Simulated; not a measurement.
CH3AlClFO (SMILES O[CH2][Al]([F])[Cl])

```
atom    x (Å)    y (Å)    z (Å)
   O   0.0780   0.0730   1.6692
   C   0.0513  -0.7107   0.4823
  Al  -0.2574   0.3626  -1.1288
   F  -0.8368  -0.2552  -2.5362
  Cl   0.2194   2.3965  -1.0614
   H   0.6551   0.8291   1.5374
   H   0.9556  -1.3304   0.3860
   H  -0.7731  -1.4219   0.5957
```

Geometry: PBE0-D4/def2-TZVP.

Method: RKS PBE0-D4/def2-TZVPP.

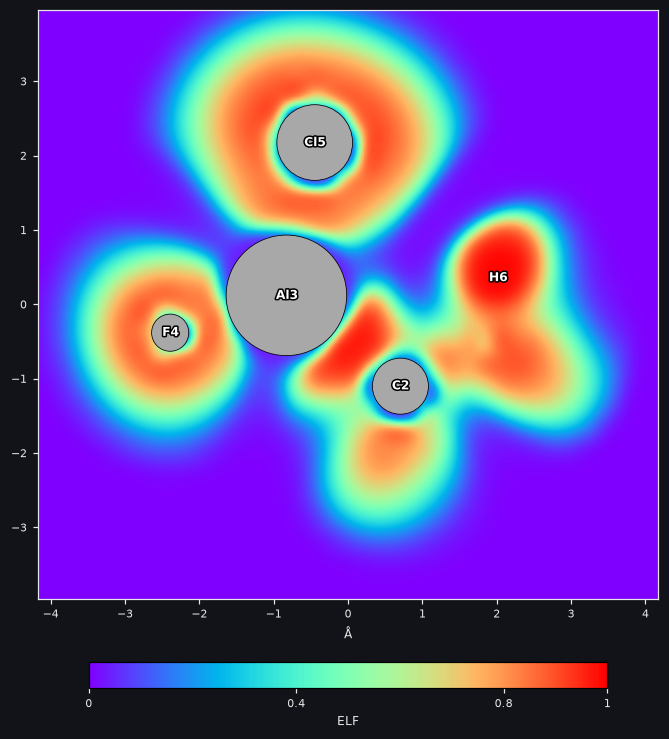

Figure 1. Electron localisation function on the plane of atoms C2, Al3 and Cl5. Grey discs cover the atomic cores.

Q: Describe what can be read from this map.

A: Atoms in the plane: C, Al, F, Cl and H. Al–F (1.64 Å): the ELF peaks at about 0.85 in the valence shell of F, 0.6 Å from its nucleus, and is about 0.40 at the midpoint. C–Al (1.96 Å): the ELF peaks at about 0.95 between the atoms, as expected for a shared but strongly polarised pair. Al–Cl (2.09 Å): the ELF peaks at about 0.85 in the valence shell of Cl, 0.9 Å from its nucleus, and is about 0.80 at the midpoint. The ELF also peaks beside F4, O1 and Cl5, away from the bonds: lone-pair regions.

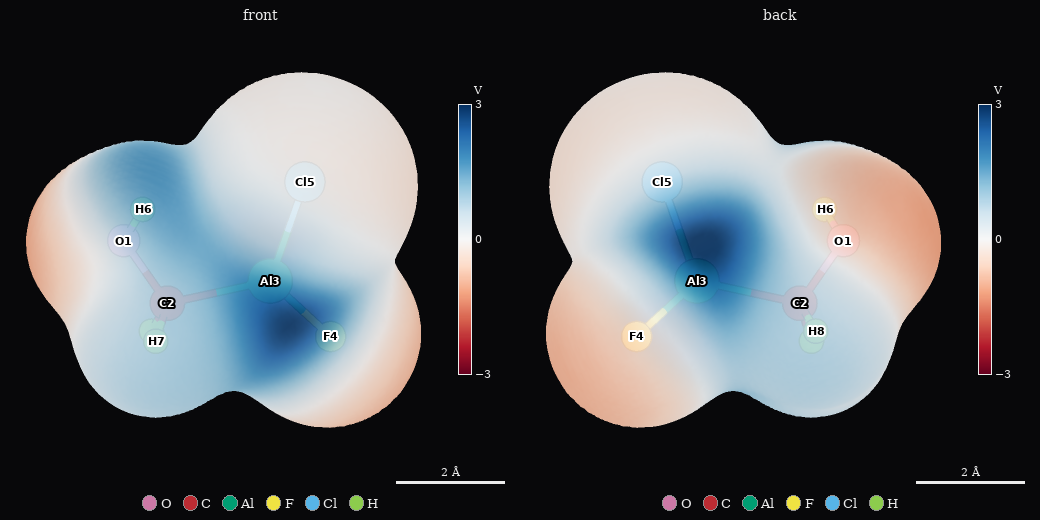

Figure 2. The electrostatic potential painted on the density surface at 0.001 e/bohr³, seen from the front and from behind; the colour scale runs from red (negative) to blue (positive).

Q: Describe the electrostatic potential map.

A: The most negative region (about −1.2 V) lies over O1, the most positive (about +2.9 V) over Al3. O1 is a likely acceptor of a hydrogen bond.

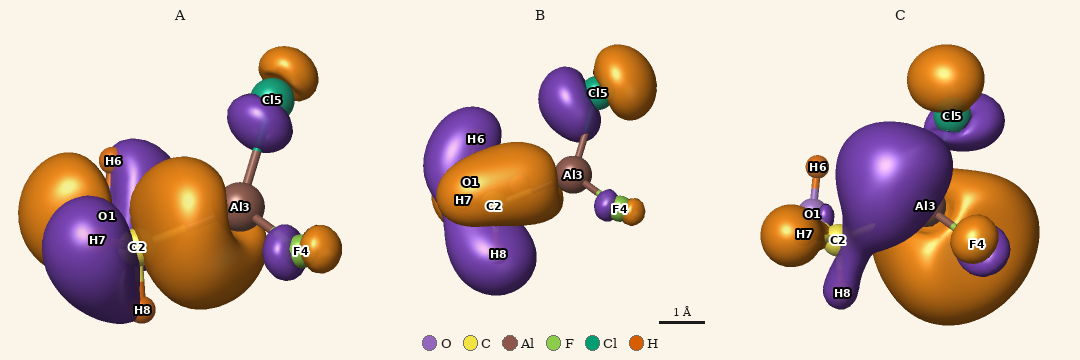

Figure 3. Three frontier orbitals at ±0.08 Å⁻³ᐟ² (orange and purple are the two phases), in no order.

Q: Order the three orbitals by energy and name them.

A: B is the HOMO−1 (−9.30 eV). It lies mainly on O1 (about 40 %), C2 (about 25 %), Cl5 (about 10 %), H8 (about 10 %) and Al3 (about 5 %). A is the HOMO (−7.70 eV). Its weight (Hirshfeld) is mainly on O1 (about 45 %), C2 (about 25 %), Al3 (about 15 %) and H7 (about 5 %). C is the LUMO (−0.80 eV). By Hirshfeld shares it lies mainly on Al3 (about 70 %), Cl5 (about 10 %) and C2 (about 10 %).

Q: What is the HOMO–LUMO gap?

A: 6.90 eV between the orbital energies.

Timing: the PBE0-D4/def2-TZVPP single point behind this (8 atoms in its input) took 4.7 s of wall time on 2 threads of Arm Neoverse V1. The command was `dft run in.yaml --threads 2 --pin off --events-out ev --progress --plain --max-ram 4352MiB`. The host was shared with other jobs. The program was a development build.
